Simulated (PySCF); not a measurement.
Run report: Zr, atomic calculation

- system: Zr, configuration 1s2 2s2 2p6 3s2 3p6 3d10 4s2 4p6 4d4, multiplicity 5.
- method: unrestricted BHandHLYP, aug-cc-pwCVTZ-DK plus 1 even-tempered diffuse shell per l, spin-free X2C-1e, Gaussian nucleus (PySCF)

### Summary

| quantity | value |
| --- | --- |
| outcome | converged |
| total energy | −3598.0520 hartree |
| ⟨S²⟩ | 6.002 |
| ⟨L²⟩ | 6.02 |
| SCF iterations | 11 |
| hardware | 2 threads of Arm Neoverse N1, 15 GiB of memory available, shared host |
| wall time | 12 s (CPU time 24 s) |

### Notes

This is not the ground configuration of the species.

### The input
```python
from pyscf import gto, scf, dft, mp, cc
import basis_set_exchange as bse
mol = gto.M(atom="Zr 0 0 0", charge=0, spin=4, symmetry="D2h",
            basis=gto.basis.parse(bse.get_basis("aug-cc-pwCVTZ-DK", elements=["Zr"], fmt="nwchem", header=False, augment_diffuse=1)),
            nucmod="G")
mf = dft.UKS(mol, xc="BHANDHLYP").sfx2c1e()
mf.irrep_nelec = {'Ag': (7, 6), 'B1g': (2, 1), 'B2g': (2, 1), 'B3g': (2, 1), 'B1u': (3, 3), 'B2u': (3, 3), 'B3u': (3, 3)}
mf.kernel()
```

The script is an equivalent of what the driver set up; the driver started from orbitals of its own, so the log can be shorter than this script's would be, and it computed the properties (radii, ⟨L²⟩, response) afterwards. It held the occupations shell by shell, which the script's counts by irreducible representation don't always enforce.

Launched within a batch (the task file carries these settings):
```bash
OMP_NUM_THREADS=2 python <driver script> TASK.json OUT
```

### Log (extracts)
```
damping factor = 0
level_shift factor = 0
DIIS = <class 'pyscf.scf.diis.CDIIS'>
diis_start_cycle = 1
diis_space = 10
diis_damp = 0
SCF conv_tol = 1e-09
SCF conv_tol_grad = None
number electrons alpha = 22  beta = 18
XC functionals = BHANDHLYP
    A. D. Becke.,  J. Chem. Phys. 98, 1372 (1993)
    Defined through Gaussian implementation.
cycle= 1 E= -3598.05187788955  delta_E= -0.00692  |g|= 0.025  |ddm|= 0.369
cycle= 2 E= -3598.05223781232  delta_E= -0.00036  |g|= 0.0145  |ddm|= 0.0784
cycle= 3 E= -3598.05318322955  delta_E= -0.000945  |g|= 0.012  |ddm|= 0.0729
cycle= 4 E= -3598.05518482555  delta_E= -0.002  |g|= 0.0172  |ddm|= 0.0898
cycle= 5 E= -3598.05208045953  delta_E= 0.0031  |g|= 0.00298  |ddm|= 0.197
cycle= 6 E= -3598.05204268291  delta_E= 3.78e-05  |g|= 0.000803  |ddm|= 0.0315
cycle= 7 E= -3598.05204160372  delta_E= 1.08e-06  |g|= 0.000457  |ddm|= 0.00319
cycle= 8 E= -3598.05204087595  delta_E= 7.28e-07  |g|= 6.31e-05  |ddm|= 0.00409
cycle= 9 E= -3598.05204087913  delta_E= -3.18e-09  |g|= 5.75e-05  |ddm|= 0.000557
cycle= 10 E= -3598.05204088347  delta_E= -4.34e-09  |g|= 2.31e-06  |ddm|= 0.000261
cycle= 11 E= -3598.0520408835  delta_E= -2.32e-11  |g|= 3.29e-07  |ddm|= 1.89e-05
converged SCF energy = -3598.0520408835  <S^2> = 6.0015608  2S+1 = 5.0006243
```

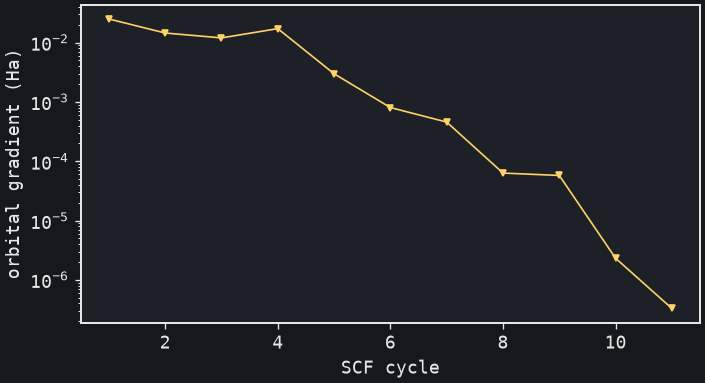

Figure 1. Convergence: orbital gradient against the SCF cycle. The residual falls almost steadily, with no more than small rises or pauses. It goes from 0.025 to 3.3×10⁻⁷ in 11 steps.

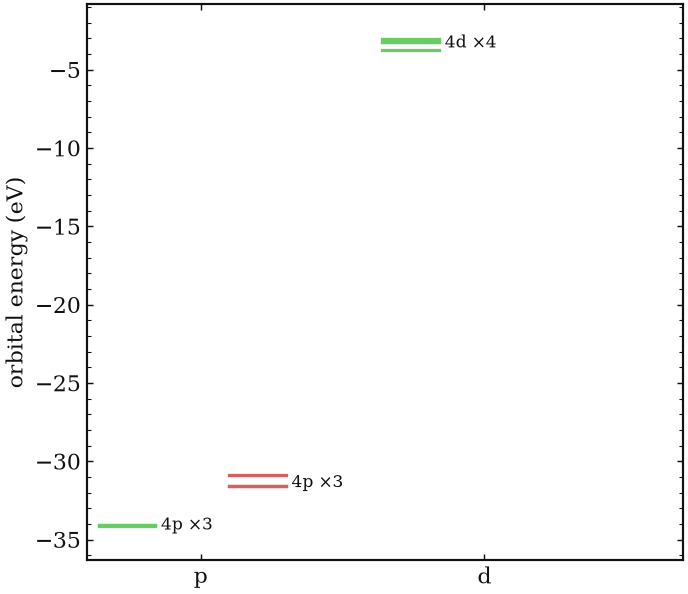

Figure 2. Orbital energies of the mean field, from the top down to −34.1 eV, by angular momentum, α spin at the left of each column and β at the right; ×n counts the orbitals under one label. The highest filled orbital is 4d α at −3.01 eV, the lowest empty one s α at −1.78 eV.
